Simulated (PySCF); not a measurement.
## Atomic calculation, with input and output: W³⁺

W³⁺, configuration 1s2 2s2 2p6 3s2 3p6 3d10 4s2 4p6 4d10 4f14 5s2 5p6 5d3, multiplicity 4. Computed at this level: unrestricted PBE, aug-cc-pVTZ-PP with ECP60, scalar-relativistic core potential (PySCF).

Input file:
```python
from pyscf import gto, scf, dft, mp, cc
mol = gto.M(atom="W 0 0 0", charge=3, spin=3, symmetry="D2h",
            basis="aug-cc-pVTZ-PP",
            ecp="aug-cc-pVTZ-PP")
mf = dft.UKS(mol, xc="PBE")
mf.irrep_nelec = {'Ag': (1, 1), 'B1g': (1, 0), 'B2g': (1, 0), 'B3g': (1, 0), 'B1u': (1, 1), 'B2u': (1, 1), 'B3u': (1, 1)}
mf.kernel()
```

The script is an equivalent of what the driver set up; the driver started from orbitals of its own, so the log can be shorter than this script's would be, and it computed the properties (radii, ⟨L²⟩, response) afterwards. It held the occupations shell by shell, which the script's counts by irreducible representation don't always enforce.

Hardware: 1 CPU thread, shared host.

Output (extracts):
```
damping factor = 0
level_shift factor = 0
DIIS = <class 'pyscf.scf.diis.CDIIS'>
diis_start_cycle = 1
diis_space = 10
diis_damp = 0
SCF conv_tol = 1e-09
SCF conv_tol_grad = None
number electrons alpha = 7  beta = 4
XC functionals = PBE
    J. P. Perdew, K. Burke, and M. Ernzerhof.,  Phys. Rev. Lett. 77, 3865 (1996)
    J. P. Perdew, K. Burke, and M. Ernzerhof.,  Phys. Rev. Lett. 78, 1396 (1997)
    J. P. Perdew, K. Burke, and M. Ernzerhof.,  Phys. Rev. Lett. 77, 3865 (1996)
    J. P. Perdew, K. Burke, and M. Ernzerhof.,  Phys. Rev. Lett. 78, 1396 (1997)
cycle= 1 E= -65.4759628195999  delta_E= -0.00351  |g|= 0.0101  |ddm|= 0.109
cycle= 2 E= -65.4759875923354  delta_E= -2.48e-05  |g|= 0.00398  |ddm|= 0.0247
cycle= 3 E= -65.4759928527723  delta_E= -5.26e-06  |g|= 0.000179  |ddm|= 0.00609
cycle= 4 E= -65.4759928639143  delta_E= -1.11e-08  |g|= 6.34e-06  |ddm|= 0.000256
cycle= 5 E= -65.4759928639298  delta_E= -1.55e-11  |g|= 9.86e-08  |ddm|= 7.81e-06
converged SCF energy = -65.4759928639298  <S^2> = 3.750775  2S+1 = 4.0003875
```

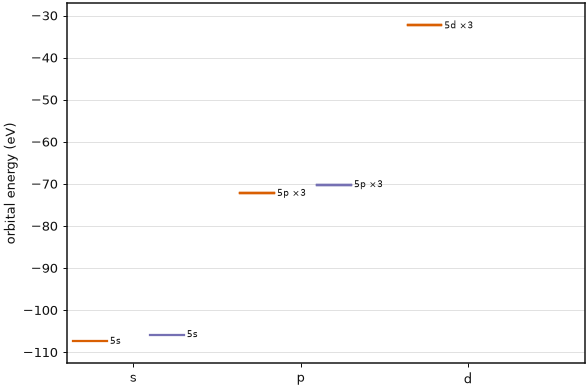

Orbital energies of the mean field, from the top down to −107.4 eV, by angular momentum, α spin at the left of each column and β at the right; ×n counts the orbitals under one label. The highest filled orbital is 5d α at −32.4 eV, the lowest empty one d α at −31.5 eV.

Results in brief:

```tsv
quantity	value
outcome	converged
total energy (valence electrons, under a core potential)	−65.475993 hartree
⟨S²⟩	3.751
⟨L²⟩	12.01
SCF iterations	5
CPU time	2 s (integrals apart)
```
